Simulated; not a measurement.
**Molecular dynamics, with input and output: BSiN$_{2}$H$_{4}$ (charge +1) (part 1 of 3)**

The run: molecular dynamics of BSiN$_{2}$H$_{4}$, charge +1. Method and program: UKS PBE0/6-31G.

It belongs to a series of runs on one base structure; here: dynamics from the highest image of the converged band. Figures and captions count atoms from 1; the log counts them from 0 in places.

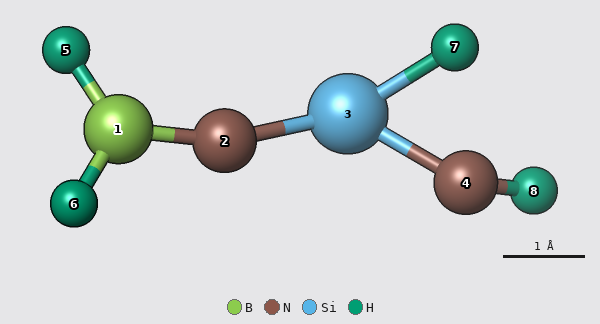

**Figure 1.** The starting structure (ball-and-stick view, seen at a tilt; atoms are numbered from 1 in the order of the input).

## Input
```yaml
crystal:
  periodic: [false, false, false]
  atoms:
    - { symbol: B, position_ang: [-1.406655, 1.585617, -0.073027] }
    - { symbol: "N", position_ang: [-0.528209, 0.545519, -0.151855] }
    - { symbol: Si, position_ang: [0.877038, -0.35737, 0.01081] }
    - { symbol: "N", position_ang: [1.10648, -2.045112, -0.251505] }
    - { symbol: H, position_ang: [-1.168629, 2.642206, 0.452567] }
    - { symbol: H, position_ang: [-2.502799, 1.432291, -0.560911] }
    - { symbol: H, position_ang: [1.684291, -1.223052, 1.110058] }
    - { symbol: H, position_ang: [1.938483, -2.580098, -0.536126] }
total_charge: 1
magnetization:
  spin_polarized: true
basis:
  gaussian: { orbitals: "6-31G" }
hamiltonian:
  xc: pbe0
md:
  timestep: 0.5
  n_steps: 183
  ensemble: nve
  temperature: 100.0
  initial_velocities: maxwell_boltzmann
  seed: 10076
```

Run as:
```bash
dft run input.yaml --threads 1 --pin off --max-ram 2048MiB --backend cpu --events-out ev --progress --plain --runs-dir out
```

## What the program printed
```
Engine: dft, aarch64-unknown-linux-gnu
Functional definition: PBE0
  parameter a = 0.25
  parameter kappa = 0.804
  parameter beta = 0.06672455060314922
  exchange = (1 - a)*pbe_x(kappa = kappa, mu = beta*pi^2/3) + a*exact_x
  correlation = pbe_c(beta = beta)
698 factors; integrals over basis functions are off by at most 2.3e-4 eV
mean field evaluation 1: about -11551.8497 eV, gradient 6.8e1 eV
mean field evaluation 2: about -11462.2185 eV, gradient 1.2e2 eV
mean field evaluation 4: about -11555.9207 eV, gradient 5.8e1 eV
mean field evaluation 8: about -11576.0765 eV, gradient 4.4e-1 eV
mean field evaluation 16: about -11576.0766 eV, gradient 1.1e-4 eV
mean field evaluation 32: about -11576.2886 eV, gradient 5.4e0 eV
mean field -11576.50480598 eV, -425.4287047829 hartree, gradient 1.5e-5 eV, S^2 0.820305; 3 other end points of the search recorded, 0 dependent functions left out
the calculation of the forces begins
reference -11576.50483060 eV, -425.4287056879 hartree; 18, 18 occupied and 30, 30 virtual orbitals, 698 factors
md step     0: t =     0.00 fs  T =   100.0 K  F+E_penalty+E_count = -11576.50480598 eV  E_kin = 0.077556 eV  conserved = -11576.42724998 eV  (100 SCF iters)
these checks for a lower state are left out or cut short: starts, cluster_reference, orbital_swaps, neighbouring_geometries, increment
698 factors; integrals over basis functions are off by at most 2.3e-4 eV
mean field -11576.50458629 eV, -425.4286967094 hartree, gradient 2.3e-5 eV, S^2 0.815291; 0 other end points of the search recorded, 0 dependent functions left out
the calculation of the forces begins
reference -11576.50461091 eV, -425.4286976144 hartree; 18, 18 occupied and 30, 30 virtual orbitals, 698 factors
md step     1: t =     0.50 fs  T =    99.7 K  F+E_penalty+E_count = -11576.50458629 eV  E_kin = 0.077340 eV  conserved = -11576.42724596 eV  (34 SCF iters)
[... from here on the SCF iterations and repeated set-up lines of each step are left out, up to the last step ...]
md step     2: t =     1.00 fs  T =    98.9 K  F+E_penalty+E_count = -11576.50394333 eV  E_kin = 0.076708 eV  conserved = -11576.42723579 eV  (33 SCF iters)
md step     3: t =     1.50 fs  T =    97.8 K  F+E_penalty+E_count = -11576.50303488 eV  E_kin = 0.075814 eV  conserved = -11576.42722109 eV  (34 SCF iters)
md step     4: t =     2.00 fs  T =    96.6 K  F+E_penalty+E_count = -11576.50209031 eV  E_kin = 0.074886 eV  conserved = -11576.42720426 eV  (33 SCF iters)
md step     5: t =     2.50 fs  T =    95.7 K  F+E_penalty+E_count = -11576.50137487 eV  E_kin = 0.074188 eV  conserved = -11576.42718735 eV  (33 SCF iters)
md step     6: t =     3.00 fs  T =    95.4 K  F+E_penalty+E_count = -11576.50115603 eV  E_kin = 0.073984 eV  conserved = -11576.42717182 eV  (33 SCF iters)
md step     7: t =     3.50 fs  T =    96.1 K  F+E_penalty+E_count = -11576.50168160 eV  E_kin = 0.074524 eV  conserved = -11576.42715770 eV  (34 SCF iters)
md step     8: t =     4.00 fs  T =    98.0 K  F+E_penalty+E_count = -11576.50317946 eV  E_kin = 0.076036 eV  conserved = -11576.42714342 eV  (35 SCF iters)
md step     9: t =     4.50 fs  T =   101.5 K  F+E_penalty+E_count = -11576.50588230 eV  E_kin = 0.078756 eV  conserved = -11576.42712584 eV  (35 SCF iters)
md step    10: t =     5.00 fs  T =   107.0 K  F+E_penalty+E_count = -11576.51007618 eV  E_kin = 0.082975 eV  conserved = -11576.42710086 eV  (34 SCF iters)
md step    11: t =     5.50 fs  T =   114.9 K  F+E_penalty+E_count = -11576.51616680 eV  E_kin = 0.089103 eV  conserved = -11576.42706352 eV  (34 SCF iters)
md step    12: t =     6.00 fs  T =   126.0 K  F+E_penalty+E_count = -11576.52475780 eV  E_kin = 0.097749 eV  conserved = -11576.42700854 eV  (34 SCF iters)
md step    13: t =     6.50 fs  T =   141.6 K  F+E_penalty+E_count = -11576.53673538 eV  E_kin = 0.109805 eV  conserved = -11576.42693043 eV  (34 SCF iters)
md step    14: t =     7.00 fs  T =   163.2 K  F+E_penalty+E_count = -11576.55335771 eV  E_kin = 0.126534 eV  conserved = -11576.42682346 eV  (34 SCF iters)
md step    15: t =     7.50 fs  T =   193.0 K  F+E_penalty+E_count = -11576.57634951 eV  E_kin = 0.149668 eV  conserved = -11576.42668187 eV  (34 SCF iters)
md step    16: t =     8.00 fs  T =   234.0 K  F+E_penalty+E_count = -11576.60800160 eV  E_kin = 0.181501 eV  conserved = -11576.42650029 eV  (35 SCF iters)
md step    17: t =     8.50 fs  T =   290.1 K  F+E_penalty+E_count = -11576.65126854 eV  E_kin = 0.224993 eV  conserved = -11576.42627544 eV  (35 SCF iters)
md step    18: t =     9.00 fs  T =   366.0 K  F+E_penalty+E_count = -11576.70984179 eV  E_kin = 0.283833 eV  conserved = -11576.42600923 eV  (34 SCF iters)
md step    19: t =     9.50 fs  T =   467.3 K  F+E_penalty+E_count = -11576.78815398 eV  E_kin = 0.362440 eV  conserved = -11576.42571432 eV  (37 SCF iters)
md step    20: t =    10.00 fs  T =   600.6 K  F+E_penalty+E_count = -11576.89123486 eV  E_kin = 0.465814 eV  conserved = -11576.42542046 eV  (37 SCF iters)
md step    21: t =    10.50 fs  T =   772.5 K  F+E_penalty+E_count = -11577.02432445 eV  E_kin = 0.599142 eV  conserved = -11576.42518218 eV  (38 SCF iters)
md step    22: t =    11.00 fs  T =   989.0 K  F+E_penalty+E_count = -11577.19212754 eV  E_kin = 0.767038 eV  conserved = -11576.42508906 eV  (39 SCF iters)
md step    23: t =    11.50 fs  T =  1253.6 K  F+E_penalty+E_count = -11577.39753511 eV  E_kin = 0.972247 eV  conserved = -11576.42528809 eV  (38 SCF iters)
md step    24: t =    12.00 fs  T =  1564.7 K  F+E_penalty+E_count = -11577.63951582 eV  E_kin = 1.213503 eV  conserved = -11576.42601312 eV  (38 SCF iters)
md step    25: t =    12.50 fs  T =  1911.2 K  F+E_penalty+E_count = -11577.90983863 eV  E_kin = 1.482260 eV  conserved = -11576.42757839 eV  (38 SCF iters)
md step    26: t =    13.00 fs  T =  2267.6 K  F+E_penalty+E_count = -11578.18889154 eV  E_kin = 1.758686 eV  conserved = -11576.43020521 eV  (39 SCF iters)
md step    27: t =    13.50 fs  T =  2591.4 K  F+E_penalty+E_count = -11578.44328577 eV  E_kin = 2.009810 eV  conserved = -11576.43347528 eV  (37 SCF iters)
md step    28: t =    14.00 fs  T =  2833.5 K  F+E_penalty+E_count = -11578.63298446 eV  E_kin = 2.197558 eV  conserved = -11576.43542625 eV  (38 SCF iters)
md step    29: t =    14.50 fs  T =  2973.4 K  F+E_penalty+E_count = -11578.73887533 eV  E_kin = 2.306039 eV  conserved = -11576.43283607 eV  (38 SCF iters)
md step    30: t =    15.00 fs  T =  3064.2 K  F+E_penalty+E_count = -11578.80229678 eV  E_kin = 2.376492 eV  conserved = -11576.42580520 eV  (40 SCF iters)
md step    31: t =    15.50 fs  T =  3215.0 K  F+E_penalty+E_count = -11578.91575750 eV  E_kin = 2.493447 eV  conserved = -11576.42231058 eV  (39 SCF iters)
md step    32: t =    16.00 fs  T =  3472.1 K  F+E_penalty+E_count = -11579.12122698 eV  E_kin = 2.692856 eV  conserved = -11576.42837123 eV  (38 SCF iters)
md step    33: t =    16.50 fs  T =  3743.7 K  F+E_penalty+E_count = -11579.34062648 eV  E_kin = 2.903436 eV  conserved = -11576.43719071 eV  (38 SCF iters)
md step    34: t =    17.00 fs  T =  3891.3 K  F+E_penalty+E_count = -11579.45857696 eV  E_kin = 3.017953 eV  conserved = -11576.44062432 eV  (38 SCF iters)
md step    35: t =    17.50 fs  T =  3853.0 K  F+E_penalty+E_count = -11579.42696921 eV  E_kin = 2.988209 eV  conserved = -11576.43876033 eV  (37 SCF iters)
md step    36: t =    18.00 fs  T =  3655.5 K  F+E_penalty+E_count = -11579.27013480 eV  E_kin = 2.835061 eV  conserved = -11576.43507334 eV  (39 SCF iters)
md step    37: t =    18.50 fs  T =  3363.3 K  F+E_penalty+E_count = -11579.04023039 eV  E_kin = 2.608471 eV  conserved = -11576.43175903 eV  (38 SCF iters)
md step    38: t =    19.00 fs  T =  3038.1 K  F+E_penalty+E_count = -11578.78566404 eV  E_kin = 2.356247 eV  conserved = -11576.42941672 eV  (37 SCF iters)
md step    39: t =    19.50 fs  T =  2725.0 K  F+E_penalty+E_count = -11578.54132774 eV  E_kin = 2.113398 eV  conserved = -11576.42792951 eV  (38 SCF iters)
md step    40: t =    20.00 fs  T =  2453.2 K  F+E_penalty+E_count = -11578.32965547 eV  E_kin = 1.902631 eV  conserved = -11576.42702460 eV  (36 SCF iters)
md step    41: t =    20.50 fs  T =  2240.8 K  F+E_penalty+E_count = -11578.16437910 eV  E_kin = 1.737903 eV  conserved = -11576.42647654 eV  (36 SCF iters)
md step    42: t =    21.00 fs  T =  2098.7 K  F+E_penalty+E_count = -11578.05378834 eV  E_kin = 1.627643 eV  conserved = -11576.42614510 eV  (37 SCF iters)
md step    43: t =    21.50 fs  T =  2033.1 K  F+E_penalty+E_count = -11578.00278520 eV  E_kin = 1.576814 eV  conserved = -11576.42597081 eV  (36 SCF iters)
md step    44: t =    22.00 fs  T =  2047.3 K  F+E_penalty+E_count = -11578.01375126 eV  E_kin = 1.587781 eV  conserved = -11576.42597028 eV  (37 SCF iters)
md step    45: t =    22.50 fs  T =  2140.4 K  F+E_penalty+E_count = -11578.08627589 eV  E_kin = 1.660028 eV  conserved = -11576.42624797 eV  (38 SCF iters)
md step    46: t =    23.00 fs  T =  2306.1 K  F+E_penalty+E_count = -11578.21557305 eV  E_kin = 1.788543 eV  conserved = -11576.42702990 eV  (38 SCF iters)
md step    47: t =    23.50 fs  T =  2527.8 K  F+E_penalty+E_count = -11578.38914574 eV  E_kin = 1.960447 eV  conserved = -11576.42869830 eV  (37 SCF iters)
md step    48: t =    24.00 fs  T =  2771.6 K  F+E_penalty+E_count = -11578.58132629 eV  E_kin = 2.149575 eV  conserved = -11576.43175129 eV  (38 SCF iters)
md step    49: t =    24.50 fs  T =  2978.8 K  F+E_penalty+E_count = -11578.74668954 eV  E_kin = 2.310251 eV  conserved = -11576.43643887 eV  (37 SCF iters)
md step    50: t =    25.00 fs  T =  3064.5 K  F+E_penalty+E_count = -11578.81835397 eV  E_kin = 2.376733 eV  conserved = -11576.44162143 eV  (39 SCF iters)
md step    51: t =    25.50 fs  T =  2946.3 K  F+E_penalty+E_count = -11578.72802281 eV  E_kin = 2.285056 eV  conserved = -11576.44296637 eV  (39 SCF iters)
md step    52: t =    26.00 fs  T =  2623.3 K  F+E_penalty+E_count = -11578.46907422 eV  E_kin = 2.034551 eV  conserved = -11576.43452325 eV  (39 SCF iters)
md step    53: t =    26.50 fs  T =  2255.1 K  F+E_penalty+E_count = -11578.16904568 eV  E_kin = 1.748992 eV  conserved = -11576.42005413 eV  (55 SCF iters)
md step    54: t =    27.00 fs  T =  2072.7 K  F+E_penalty+E_count = -11578.02442619 eV  E_kin = 1.607486 eV  conserved = -11576.41694005 eV  (40 SCF iters)
md step    55: t =    27.50 fs  T =  2129.4 K  F+E_penalty+E_count = -11578.07976354 eV  E_kin = 1.651476 eV  conserved = -11576.42828762 eV  (40 SCF iters)
md step    56: t =    28.00 fs  T =  2255.0 K  F+E_penalty+E_count = -11578.18660316 eV  E_kin = 1.748872 eV  conserved = -11576.43773119 eV  (39 SCF iters)
md step    57: t =    28.50 fs  T =  2277.8 K  F+E_penalty+E_count = -11578.20498411 eV  E_kin = 1.766587 eV  conserved = -11576.43839720 eV  (39 SCF iters)
md step    58: t =    29.00 fs  T =  2158.9 K  F+E_penalty+E_count = -11578.10909886 eV  E_kin = 1.674330 eV  conserved = -11576.43476893 eV  (41 SCF iters)
md step    59: t =    29.50 fs  T =  1945.5 K  F+E_penalty+E_count = -11577.93991080 eV  E_kin = 1.508831 eV  conserved = -11576.43107974 eV  (39 SCF iters)
md step    60: t =    30.00 fs  T =  1698.7 K  F+E_penalty+E_count = -11577.74601357 eV  E_kin = 1.317421 eV  conserved = -11576.42859291 eV  (37 SCF iters)
md step    61: t =    30.50 fs  T =  1463.3 K  F+E_penalty+E_count = -11577.56201581 eV  E_kin = 1.134843 eV  conserved = -11576.42717329 eV  (35 SCF iters)
md step    62: t =    31.00 fs  T =  1266.0 K  F+E_penalty+E_count = -11577.40828322 eV  E_kin = 0.981854 eV  conserved = -11576.42642891 eV  (35 SCF iters)
md step    63: t =    31.50 fs  T =  1121.4 K  F+E_penalty+E_count = -11577.29574365 eV  E_kin = 0.869679 eV  conserved = -11576.42606427 eV  (35 SCF iters)
md step    64: t =    32.00 fs  T =  1036.7 K  F+E_penalty+E_count = -11577.22990891 eV  E_kin = 0.803999 eV  conserved = -11576.42591002 eV  (37 SCF iters)
md step    65: t =    32.50 fs  T =  1015.2 K  F+E_penalty+E_count = -11577.21326347 eV  E_kin = 0.787381 eV  conserved = -11576.42588250 eV  (35 SCF iters)
md step    66: t =    33.00 fs  T =  1058.0 K  F+E_penalty+E_count = -11577.24646244 eV  E_kin = 0.820516 eV  conserved = -11576.42594683 eV  (35 SCF iters)
md step    67: t =    33.50 fs  T =  1164.0 K  F+E_penalty+E_count = -11577.32882869 eV  E_kin = 0.902733 eV  conserved = -11576.42609616 eV  (36 SCF iters)
md step    68: t =    34.00 fs  T =  1330.8 K  F+E_penalty+E_count = -11577.45844023 eV  E_kin = 1.032094 eV  conserved = -11576.42634657 eV  (36 SCF iters)
md step    69: t =    34.50 fs  T =  1553.9 K  F+E_penalty+E_count = -11577.63188592 eV  E_kin = 1.205141 eV  conserved = -11576.42674473 eV  (35 SCF iters)
md step    70: t =    35.00 fs  T =  1826.0 K  F+E_penalty+E_count = -11577.84357421 eV  E_kin = 1.416178 eV  conserved = -11576.42739593 eV  (34 SCF iters)
md step    71: t =    35.50 fs  T =  2134.8 K  F+E_penalty+E_count = -11578.08419801 eV  E_kin = 1.655673 eV  conserved = -11576.42852475 eV  (35 SCF iters)
md step    72: t =    36.00 fs  T =  2458.8 K  F+E_penalty+E_count = -11578.33753287 eV  E_kin = 1.906958 eV  conserved = -11576.43057473 eV  (38 SCF iters)
md step    73: t =    36.50 fs  T =  2759.4 K  F+E_penalty+E_count = -11578.57435905 eV  E_kin = 2.140070 eV  conserved = -11576.43428926 eV  (39 SCF iters)
md step    74: t =    37.00 fs  T =  2969.1 K  F+E_penalty+E_count = -11578.74315369 eV  E_kin = 2.302736 eV  conserved = -11576.44041781 eV  (40 SCF iters)
md step    75: t =    37.50 fs  T =  2986.2 K  F+E_penalty+E_count = -11578.76390585 eV  E_kin = 2.315956 eV  conserved = -11576.44794979 eV  (41 SCF iters)
md step    76: t =    38.00 fs  T =  2712.5 K  F+E_penalty+E_count = -11578.55350770 eV  E_kin = 2.103671 eV  conserved = -11576.44983714 eV  (41 SCF iters)
md step    77: t =    38.50 fs  T =  2195.3 K  F+E_penalty+E_count = -11578.13636623 eV  E_kin = 1.702565 eV  conserved = -11576.43380168 eV  (39 SCF iters)
md step    78: t =    39.00 fs  T =  1782.2 K  F+E_penalty+E_count = -11577.79062244 eV  E_kin = 1.382227 eV  conserved = -11576.40839577 eV  (37 SCF iters)
md step    79: t =    39.50 fs  T =  1890.7 K  F+E_penalty+E_count = -11577.87808049 eV  E_kin = 1.466332 eV  conserved = -11576.41174858 eV  (37 SCF iters)
md step    80: t =    40.00 fs  T =  2466.9 K  F+E_penalty+E_count = -11578.35162082 eV  E_kin = 1.913259 eV  conserved = -11576.43836205 eV  (36 SCF iters)
md step    81: t =    40.50 fs  T =  3059.9 K  F+E_penalty+E_count = -11578.82417781 eV  E_kin = 2.373168 eV  conserved = -11576.45100964 eV  (36 SCF iters)
md step    82: t =    41.00 fs  T =  3373.1 K  F+E_penalty+E_count = -11579.06314815 eV  E_kin = 2.616077 eV  conserved = -11576.44707159 eV  (37 SCF iters)
md step    83: t =    41.50 fs  T =  3405.8 K  F+E_penalty+E_count = -11579.08062108 eV  E_kin = 2.641431 eV  conserved = -11576.43919014 eV  (57 SCF iters)
md step    84: t =    42.00 fs  T =  3272.8 K  F+E_penalty+E_count = -11578.97161385 eV  E_kin = 2.538252 eV  conserved = -11576.43336189 eV  (39 SCF iters)
md step    85: t =    42.50 fs  T =  3076.4 K  F+E_penalty+E_count = -11578.81608942 eV  E_kin = 2.385943 eV  conserved = -11576.43014676 eV  (40 SCF iters)
md step    86: t =    43.00 fs  T =  2878.7 K  F+E_penalty+E_count = -11578.66123275 eV  E_kin = 2.232593 eV  conserved = -11576.42863994 eV  (39 SCF iters)
md step    87: t =    43.50 fs  T =  2711.2 K  F+E_penalty+E_count = -11578.53073151 eV  E_kin = 2.102729 eV  conserved = -11576.42800282 eV  (39 SCF iters)
md step    88: t =    44.00 fs  T =  2589.1 K  F+E_penalty+E_count = -11578.43577799 eV  E_kin = 2.008039 eV  conserved = -11576.42773875 eV  (37 SCF iters)
md step    89: t =    44.50 fs  T =  2519.9 K  F+E_penalty+E_count = -11578.38196671 eV  E_kin = 1.954335 eV  conserved = -11576.42763125 eV  (36 SCF iters)
md step    90: t =    45.00 fs  T =  2507.5 K  F+E_penalty+E_count = -11578.37236578 eV  E_kin = 1.944734 eV  conserved = -11576.42763199 eV  (36 SCF iters)
md step    91: t =    45.50 fs  T =  2553.5 K  F+E_penalty+E_count = -11578.40817422 eV  E_kin = 1.980390 eV  conserved = -11576.42778429 eV  (36 SCF iters)
md step    92: t =    46.00 fs  T =  2656.0 K  F+E_penalty+E_count = -11578.48805335 eV  E_kin = 2.059871 eV  conserved = -11576.42818262 eV  (36 SCF iters)
md step    93: t =    46.50 fs  T =  2808.0 K  F+E_penalty+E_count = -11578.60670635 eV  E_kin = 2.177744 eV  conserved = -11576.42896283 eV  (34 SCF iters)
md step    94: t =    47.00 fs  T =  2994.7 K  F+E_penalty+E_count = -11578.75286354 eV  E_kin = 2.322554 eV  conserved = -11576.43030905 eV  (34 SCF iters)
md step    95: t =    47.50 fs  T =  3190.2 K  F+E_penalty+E_count = -11578.90663950 eV  E_kin = 2.474186 eV  conserved = -11576.43245382 eV  (37 SCF iters)
md step    96: t =    48.00 fs  T =  3353.5 K  F+E_penalty+E_count = -11579.03643232 eV  E_kin = 2.600831 eV  conserved = -11576.43560163 eV  (39 SCF iters)
md step    97: t =    48.50 fs  T =  3426.4 K  F+E_penalty+E_count = -11579.09694160 eV  E_kin = 2.657370 eV  conserved = -11576.43957119 eV  (37 SCF iters)
md step    98: t =    49.00 fs  T =  3342.2 K  F+E_penalty+E_count = -11579.03469947 eV  E_kin = 2.592049 eV  conserved = -11576.44265073 eV  (37 SCF iters)
md step    99: t =    49.50 fs  T =  3065.7 K  F+E_penalty+E_count = -11578.81776921 eV  E_kin = 2.377608 eV  conserved = -11576.44016149 eV  (38 SCF iters)
md step   100: t =    50.00 fs  T =  2677.1 K  F+E_penalty+E_count = -11578.50393015 eV  E_kin = 2.076278 eV  conserved = -11576.42765206 eV  (37 SCF iters)
md step   101: t =    50.50 fs  T =  2417.3 K  F+E_penalty+E_count = -11578.28824194 eV  E_kin = 1.874748 eV  conserved = -11576.41349359 eV  (38 SCF iters)
```

The PBE0/6-31G dynamics run behind this (8 atoms in its input) needed 15 min (wall time) on one thread of Arm Neoverse N1, with a peak memory of 0.17 GiB. The host was shared, and the program was a development build.
